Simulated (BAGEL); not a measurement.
**A workflow on AgH (SMILES [AgH])**

We compute a single-point energy (singlet AgH, HF/ANO-RCC-VDZ), then the energy (doublet AgH−, CASSCF(11,6)/ANO-RCC-VDZ) of AgH. 

The results are computed with BAGEL 1.2.2.

2 further runs of the same task are left out: 1 that didn't finish, 1 set aside as unsound or not needed.

### Step 1. The structure to begin with

The species is AgH (2 atoms), meant as a singlet with charge 0. SMILES: `[AgH]`. The bond length is the one measured for the parent species.

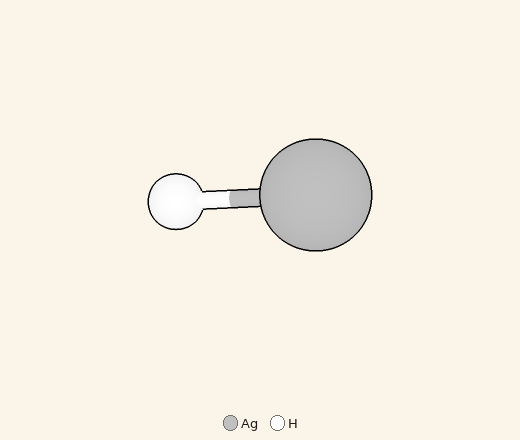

Viewed from a chosen angle; silver light grey, hydrogen white.

### Step 2. The energy at HF/ANO-RCC-VDZ (DKH2, density fitting with AutoAux) (run 1)

input.json reads:

```json
{ "bagel" : [

{
  "title" : "molecule",
  "basis" : "ano-rcc-vdz.json",
  "df_basis" : "ano-rcc-vdz-autoaux.json",
  "angstrom" : true,
  "dkh" : true,
  "geometry" : [
    { "atom" : "Ag", "xyz" : [       0.000000,       0.000000,       0.000000 ] },
    { "atom" : "H", "xyz" : [       0.000000,       0.000000,       1.618100 ] }
  ]
},

{ "title" : "hf" },

{ "title" : "print", "file" : "orbitals.molden", "orbitals" : true }

]}
```

The basis set ANO-RCC-VDZ is read from a file made from the Basis Set Exchange's data (not shown).

Started as:

```sh
$ BAGEL_NUM_THREADS=1 BAGEL input.json > input.out
```

The log of the run:

```text
* using 1 threads per process

  ===============================================================
  ===============================================================

  *** Geometry ***

  { "atom" : "Ag", "xyz" : [      0.000000,      0.000000,      0.000000 ] },
  { "atom" : "H", "xyz" : [      0.000000,      0.000000,      3.057766 ] },

  Number of auxiliary basis functions:      436

  Since a DF basis is specified, we compute 2- and 3-index integrals:
    o Being stored without compression. Storage requirement is 0.005 GB

  Number of basis functions:       38
  Number of electrons      :       48

    * METHOD: MOLECULE                             0.17

  *** RHF ***

  === Nuclear Repulsion ===
    15.3706995251

      * DIIS with orbital gradients will be used.

  === RHF iteration (ano-rcc-vdz.json) ===
      0      -5312.13195155          0.05789075           0.02
      1      -5312.21196343          0.05382964           0.02
      2      -5312.42412793          0.00157488           0.02
      3      -5312.42516799          0.00046097           0.02
      4      -5312.42535226          0.00012186           0.03
      5      -5312.42536804          0.00004434           0.03
      6      -5312.42537026          0.00001217           0.03
      7      -5312.42537039          0.00000371           0.02
      8      -5312.42537040          0.00000083           0.02
      9      -5312.42537040          0.00000008           0.02
     10      -5312.42537040          0.00000002           0.02
     11      -5312.42537040          0.00000000           0.02
    * SCF iteration converged.

    * Permanent dipole moment:
           (   -0.000000,    -0.000000,     1.742125) a.u.

    * METHOD: HF                                   0.61

    * METHOD: PRINT                                0.00

  ===============================================================
```

Wall time 1.8 s (1 thread of Intel Xeon Platinum 8488C (Sapphire Rapids), shared host); peak memory 0.14 GiB.

### Step 3. The doublet anion: a single-point energy at CASSCF(11,6)/ANO-RCC-VDZ (DKH2, density fitting with AutoAux, 4 states averaged) (run 2)

input.json reads:

```json
{ "bagel": [

{
  "title": "molecule",
  "basis": "ano-rcc-vdz.json",
  "df_basis": "ano-rcc-vdz-autoaux.json",
  "angstrom": true,
  "dkh": true,
  "geometry": [
    { "atom": "Ag", "xyz": [       0.000000,       0.000000,       0.000000 ] },
    { "atom": "H", "xyz": [       0.000000,       0.000000,       1.618100 ] }
  ]
},

{
  "title": "hf"
},

{
  "title": "casscf",
  "nstate": 4,
  "nact": 6,
  "nclosed": 19,
  "charge": -1,
  "nspin": 1,
  "active": [19, 20, 21, 22, 23, 25],
  "maxiter": 200,
  "natocc": true,
  "maxiter_micro": 10
},

{
  "title": "print",
  "file": "orbitals.molden",
  "orbitals": true
}

]}
```

The basis set ANO-RCC-VDZ is read from a file made from the Basis Set Exchange's data (not shown).

Started as:

```sh
$ BAGEL_NUM_THREADS=1 BAGEL input.json > input.out
```

The log of the run:

```text
* using 1 threads per process

  ===============================================================
  ===============================================================

  *** Geometry ***

  { "atom" : "Ag", "xyz" : [      0.000000,      0.000000,      0.000000 ] },
  { "atom" : "H", "xyz" : [      0.000000,      0.000000,      3.057766 ] },

  Number of auxiliary basis functions:      436

  Since a DF basis is specified, we compute 2- and 3-index integrals:
    o Being stored without compression. Storage requirement is 0.005 GB

  Number of basis functions:       38
  Number of electrons      :       48

    * METHOD: MOLECULE                             0.16

  *** RHF ***

  === Nuclear Repulsion ===
    15.3706995251

      * DIIS with orbital gradients will be used.

  === RHF iteration (ano-rcc-vdz.json) ===
      0      -5312.13195155          0.05789075           0.02
      1      -5312.21196343          0.05382964           0.02
      2      -5312.42412793          0.00157488           0.02
      3      -5312.42516799          0.00046097           0.02
      4      -5312.42535226          0.00012186           0.02
      5      -5312.42536804          0.00004434           0.02
      6      -5312.42537026          0.00001217           0.02
      7      -5312.42537039          0.00000371           0.02
      8      -5312.42537040          0.00000083           0.02
      9      -5312.42537040          0.00000008           0.02
     10      -5312.42537040          0.00000002           0.02
     11      -5312.42537040          0.00000000           0.03
    * SCF iteration converged.

    * Permanent dipole moment:
           (   -0.000000,    -0.000000,     1.742125) a.u.

    * METHOD: HF                                   0.60

  ---------------------------
      CASSCF calculation
  ---------------------------

    ==== Active orbitals : =====
         Orbital 19
         Orbital 20
         Orbital 21
         Orbital 22
         Orbital 23
         Orbital 25
    ============================

    * nstate   :      4
    * nclosed  :     19
    * nact     :      6
    * nvirt    :     13
  === CASSCF iteration (ano-rcc-vdz.json) ===

    * Using the second-order algorithm

      0  0     -5312.40620736     4.33e-02      0.01
      0  1     -5312.17006062     0.00e+00      0.01
      0  2     -5312.17006062     0.00e+00      0.01
      0  3     -5312.16485321     0.00e+00      0.01

      1  0     -5312.37342903     1.27e-03      0.11
      1  1     -5312.22899160     0.00e+00      0.11
      1  2     -5312.22899160     0.00e+00      0.11
      1  3     -5312.22323118     0.00e+00      0.11

      2  0     -5312.37290696     7.46e-04      0.12
      2  1     -5312.22951945     0.00e+00      0.12
      2  2     -5312.22951943     0.00e+00      0.12
      2  3     -5312.22365547     0.00e+00      0.12

  ERROR: EXCEPTION RAISED:  max size reached in AugHess
```

Wall time 2.2 s (1 thread of Intel Xeon Platinum 8488C (Sapphire Rapids), shared host); peak memory 0.14 GiB.

The iterations ended before the threshold was met.

### Step 4. Results

```
                            quantity                      value
 run 1, HF/ANO-RCC-VDZ: total energy             -5312.42537 Eh
run 1, HF/ANO-RCC-VDZ: dipole moment                     4.43 D
  run 1, HF/ANO-RCC-VDZ: HOMO energy                   -8.88 eV
  run 1, HF/ANO-RCC-VDZ: LUMO energy                    0.54 eV
run 1, HF/ANO-RCC-VDZ: HOMO–LUMO gap                    9.42 eV
                       doublet anion  no result (not converged)
```

1 of the 2 runs did not end normally.
